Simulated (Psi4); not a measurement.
# SnH2ClO2 (SMILES [OH][Sn]([OH])[Cl]) at 3 levels

Wanted: a comparison of 3 runs (U-r2SCAN/def2-SVP, UBLYP/def2-SVP, USVWN5/def2-SVP) of SnH2ClO2. 

The results are computed with Psi4 1.11.

2 further runs of the same task are left out: 2 that didn't finish.

### Step 1. Starting point

SnH2ClO2: 6 atoms, total charge 0, spin state doublet. As SMILES, `[OH][Sn]([OH])[Cl]`. One bond was lengthened or shortened from a relaxed shape.

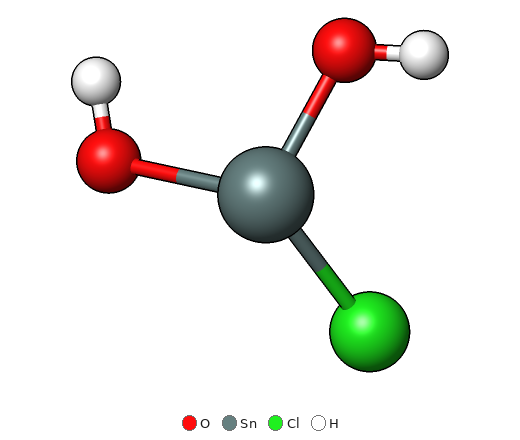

Viewed from a chosen angle; oxygen red, tin teal, chlorine green, hydrogen white.

### Step 2. The energy at U-r2SCAN/def2-SVP (core potential) (run 1)

File clh2o2sn.xyz:

```xyz
6
ClH2O2Sn
O     -0.580124     1.479967    -0.408447
Sn     0.239076    -0.238733    -0.909847
O      1.256500    -0.847900     1.007700
Cl    -1.460924    -1.797633    -1.356747
H     -1.315424     1.745867    -0.968647
H      1.372100    -0.087800     1.589200
```

File run_ase.py:

```python
import numpy as np
from ase.calculators.psi4 import Psi4
from ase.io import read

atoms = read('clh2o2sn.xyz')
calc = Psi4(atoms=atoms, method='r2scan', basis='def2-SVP', memory='1600MB', num_threads=1, charge=0, multiplicity=2, label='clh2o2sn', reference='uks')
calc.psi4.set_options({'puream': True, 'e_convergence': 1e-09, 'd_convergence': 1e-08, 'scf_type': 'pk', 'dft_radial_points': 99, 'dft_spherical_points': 590, 'maxiter': 100})
atoms.calc = calc

print(f'energy: {atoms.get_potential_energy():.6f} eV')
```

On the command line:

```console
python run_ase.py
```

clh2o2sn.dat:

```text
[...]
    !!!  WARNING: ECP capability is in beta. Please check occupations closely.  !!!
[...]
  Running in c1 symmetry.
[...]
  Nuclear repulsion =  247.566917262520576
[...]
  Multiplicity = 2
[...]
  Nalpha       = 29
  Nbeta        = 28
[...]
    Number of basis functions: 82
[...]
   @UKS iter   1:  -825.44313803401303   -1.27746e+00   1.25541e-02 ADIIS/DIIS
[...]
   @UKS iter  16:  -825.89593798786370   -6.82121e-12   7.71755e-09 DIIS
[...]
   @S^2 Observed:                7.591080675E-01
[...]
    Orbital Energies [Eh]
    ---------------------
    Alpha Occupied:
       1A   -101.163145     2A    -18.978749     3A    -18.965608
       4A     -9.362514     5A     -7.112147     6A     -7.104674
       7A     -7.104389     8A     -5.084844     9A     -3.425366
      10A     -3.424190    11A     -3.422448    12A     -1.028932
      13A     -1.015750    14A     -1.011932    15A     -1.009884
      16A     -1.009244    17A     -0.928116    18A     -0.903384
      19A     -0.766941    20A     -0.499758    21A     -0.431708
      22A     -0.397641    23A     -0.335622    24A     -0.318124
      25A     -0.312793    26A     -0.296925    27A     -0.289783
      28A     -0.261095    29A     -0.236333
    Alpha Virtual:
[...]
  @UKS Final Energy:  -825.89593798786370
   => Energetics <=
    Nuclear Repulsion Energy =            247.5669172625205761
    One-Electron Energy =               -1714.1209306684650073
    Two-Electron Energy =                 704.8995714838737285
    DFT Exchange-Correlation Energy =     -64.2414960657929015
    Empirical Dispersion Energy =           0.0000000000000000
    VV10 Nonlocal Energy =                  0.0000000000000000
    Total Energy =                       -825.8959379878637037
[...]
 Multipole Moments:
 ------------------------------------------------------------------------------------
     Multipole            Electronic (a.u.)      Nuclear  (a.u.)        Total (a.u.)
 ------------------------------------------------------------------------------------
 L = 1.  Multiply by 2.5417464519 to convert [e a0] to [Debye]
 Dipole X            :         20.1557031          -20.0766949            0.0790082
 Dipole Y            :         10.4375676           -9.5310075            0.9065601
 Dipole Z            :        -12.8854366           12.2684715           -0.6169651
 Magnitude           :                                                    1.0994269
[...]
```

The script printed:

```text
energy: -22473.773185 eV
```

Wall time 30 s (1 thread of Intel Xeon 6975P-C (Granite Rapids), shared host); peak memory 1 GiB.

### Step 3. Energy and forces at UBLYP/def2-SVP (core potential) (run 2)

File clh2o2sn.inp:

```
memory 1600 mb

molecule mol {
  0 2
  O
  Sn 1 1.968863
  O 2 2.2546 1 101.94816
  Cl 2 2.349444 1 109.06192 3 114.03638
  H 1 0.96187 2 114.27193 3 -158.51772
  H 3 0.96398 2 110.7395 1 -18.94985
  units angstrom
  symmetry c1
  no_reorient
  no_com
}

set globals {
  basis def2-SVP
  reference uks
  puream true
  e_convergence 1e-09
  d_convergence 1e-08
  scf_type pk
  dft_radial_points 99
  dft_spherical_points 590
  maxiter 100
}

energy_value, wavefunction = gradient('blyp', return_wfn=True)
```

On the command line:

```console
psi4 -n 1 clh2o2sn.inp clh2o2sn.out
```

clh2o2sn.out:

```text
[...]
    !!!  WARNING: ECP capability is in beta. Please check occupations closely.  !!!
[...]
  Running in c1 symmetry.
[...]
  Nuclear repulsion =  247.566928851709662
[...]
  Multiplicity = 2
[...]
  Nalpha       = 29
  Nbeta        = 28
[...]
    Number of basis functions: 82
[...]
   @UKS iter   1:  -825.32138689059730   -1.01435e+00   1.35251e-02 DIIS/ADIIS
[...]
   @UKS iter  16:  -825.84180138083968   -1.59162e-12   6.42409e-09 DIIS
[...]
   @S^2 Observed:                7.530932664E-01
[...]
    Orbital Energies [Eh]
    ---------------------
    Alpha Occupied:
       1A   -100.692606     2A    -18.795070     3A    -18.783205
       4A     -9.158961     5A     -6.996132     6A     -6.988322
       7A     -6.988001     8A     -4.925924     9A     -3.305994
      10A     -3.305164    11A     -3.303415    12A     -0.980588
      13A     -0.970159    14A     -0.966596    15A     -0.964598
      16A     -0.964228    17A     -0.869833    18A     -0.844319
      19A     -0.720370    20A     -0.473636    21A     -0.404986
      22A     -0.370752    23A     -0.309057    24A     -0.292114
      25A     -0.287113    26A     -0.270779    27A     -0.264626
      28A     -0.238407    29A     -0.212039
    Alpha Virtual:
[...]
  @UKS Final Energy:  -825.84180138083968
   => Energetics <=
    Nuclear Repulsion Energy =            247.5669288517096618
    One-Electron Energy =               -1714.2719205155667623
    Two-Electron Energy =                 705.0407465108385168
    DFT Exchange-Correlation Energy =     -64.1775562278211567
    Empirical Dispersion Energy =           0.0000000000000000
    VV10 Nonlocal Energy =                  0.0000000000000000
    Total Energy =                       -825.8418013808396836
[...]
 Multipole Moments:
 ------------------------------------------------------------------------------------
     Multipole            Electronic (a.u.)      Nuclear  (a.u.)        Total (a.u.)
 ------------------------------------------------------------------------------------
 L = 1.  Multiply by 2.5417464519 to convert [e a0] to [Debye]
 Dipole X            :        -25.3145407           24.7450429           -0.5694978
 Dipole Y            :          5.2706601           -4.7053173            0.5653429
 Dipole Z            :          2.5687457           -3.1578156           -0.5890699
 Magnitude           :                                                    0.9954615
[...]
  -Total Gradient:
     Atom            X                  Y                   Z
    ------   -----------------  -----------------  -----------------
       1        0.005597448320     0.014059989180     0.019903839112
       2        0.022240403530     0.043468729443    -0.026596028862
       3       -0.008950914492    -0.040187337642    -0.012516179894
       4       -0.019370009157    -0.008377509989    -0.006623827694
       5       -0.006866548857    -0.014523840781     0.008042842818
       6        0.007349280456     0.005557836174     0.017812108478
[...]
```

Wall time 17 s (1 thread of Intel Xeon 6975P-C (Granite Rapids), shared host); peak memory 0.86 GiB.

### Step 4. A single-point energy at USVWN5/def2-SVP (core potential) (run 3)

File input.inp:

```
memory 1.6 GB

molecule {
  0 2
  O     -0.580124     1.479967    -0.408447
  Sn     0.239076    -0.238733    -0.909847
  O      1.256500    -0.847900     1.007700
  Cl    -1.460924    -1.797633    -1.356747
  H     -1.315424     1.745867    -0.968647
  H      1.372100    -0.087800     1.589200
  symmetry c1
}

set basis def2-SVP
set reference uks
set puream true
set e_convergence 1e-09
set d_convergence 1e-08
set scf_type pk
set dft_radial_points 99
set dft_spherical_points 590
set maxiter 100

e, wfn = energy("scf", dft_functional={"name": "SVWN5", "x_functionals": {"LDA_X": {}}, "c_functionals": {"LDA_C_VWN": {}}}, return_wfn=True)
oeprop(wfn, "WIBERG_LOWDIN_INDICES", "LOWDIN_CHARGES", "QUADRUPOLE", title="SCF")
```

On the command line:

```console
psi4 -i input.inp -o input.out -n 1
```

input.out:

```text
[...]
    !!!  WARNING: ECP capability is in beta. Please check occupations closely.  !!!
[...]
  Running in c1 symmetry.
[...]
  Nuclear repulsion =  247.566917262520576
[...]
  Multiplicity = 2
[...]
  Nalpha       = 29
  Nbeta        = 28
[...]
    Number of basis functions: 82
[...]
   @UKS iter   1:  -822.52149159460123   -1.09709e+00   1.32440e-02 ADIIS/DIIS
[...]
   @UKS iter  15:  -823.02386065571454   -3.97904e-12   7.16791e-09 DIIS
[...]
   @S^2 Observed:                7.518122271E-01
[...]
    Orbital Energies [Eh]
    ---------------------
    Alpha Occupied:
       1A   -100.268552     2A    -18.624569     3A    -18.609142
       4A     -9.131181     5A     -6.996119     6A     -6.987985
       7A     -6.987686     8A     -4.911504     9A     -3.296268
      10A     -3.295282    11A     -3.293732    12A     -0.984604
      13A     -0.972718    14A     -0.968673    15A     -0.966768
      16A     -0.966391    17A     -0.874543    18A     -0.846291
      19A     -0.731648    20A     -0.490720    21A     -0.417399
      22A     -0.383100    23A     -0.323233    24A     -0.305247
      25A     -0.300104    26A     -0.284077    27A     -0.278332
      28A     -0.249667    29A     -0.223210
    Alpha Virtual:
[...]
  @UKS Final Energy:  -823.02386065571454
   => Energetics <=
    Nuclear Repulsion Energy =            247.5669172625205761
    One-Electron Energy =               -1713.8687181538550703
    Two-Electron Energy =                 704.5494260014943393
    DFT Exchange-Correlation Energy =     -61.2714857658743313
    Empirical Dispersion Energy =           0.0000000000000000
    VV10 Nonlocal Energy =                  0.0000000000000000
    Total Energy =                       -823.0238606557145431
[...]
 Multipole Moments:
 ------------------------------------------------------------------------------------
     Multipole            Electronic (a.u.)      Nuclear  (a.u.)        Total (a.u.)
 ------------------------------------------------------------------------------------
 L = 1.  Multiply by 2.5417464519 to convert [e a0] to [Debye]
 Dipole X            :         20.0563480          -20.0766949           -0.0203469
 Dipole Y            :         10.4094773           -9.5310075            0.8784698
 Dipole Z            :        -12.8088931           12.2684715           -0.5404216
 Magnitude           :                                                    1.0315904
 L = 2.  Multiply by 1.3450342976 to convert [e a0^2] to [Debye ang]
 Quadrupole XX       :       -231.4239527          196.2814910          -35.1424617
 Quadrupole XY       :        -69.8032172           68.9903047           -0.8129124
[...]
```

It took 9.3 s on 1 thread of Intel Xeon 6975P-C (Granite Rapids), shared host; peak memory 0.45 GiB.

### Step 5. Overview of the runs

| run | level | task | energy (Eh) | dipole moment (D) | HOMO energy (eV) | LUMO energy (eV) | wall time |
| --- | --- | --- | --- | --- | --- | --- | --- |
| 1 | U-r2SCAN/def2-SVP (core potential) | energy | -825.895938 | 2.79 | -6.43 | -5.09 | 30 s |
| 2 | UBLYP/def2-SVP (core potential) | gradient | -825.841801 | 2.53 | -5.77 | -5.06 | 17 s |
| 3 | USVWN5/def2-SVP (core potential) | energy | -823.023861 | 2.62 | -6.07 | -5.47 | 9.3 s |

### Step 6. Results

| quantity | value |
| --- | --- |
| run 3: total energy | -823.02386 Eh |
| run 3: dipole moment | 2.62 D |
| run 3: HOMO energy (highest over α and β) | -6.07 eV |
| run 3: LUMO energy (lowest over α and β) | -5.47 eV |
| run 3: ⟨S²⟩ | 0.752 |

The dipole moment (its size) runs from 2.53 D (UBLYP/def2-SVP) to 2.79 D (U-r2SCAN/def2-SVP). Totals of different functionals can't be ranked against each other. All runs together took 56 s, the longest 30 s.
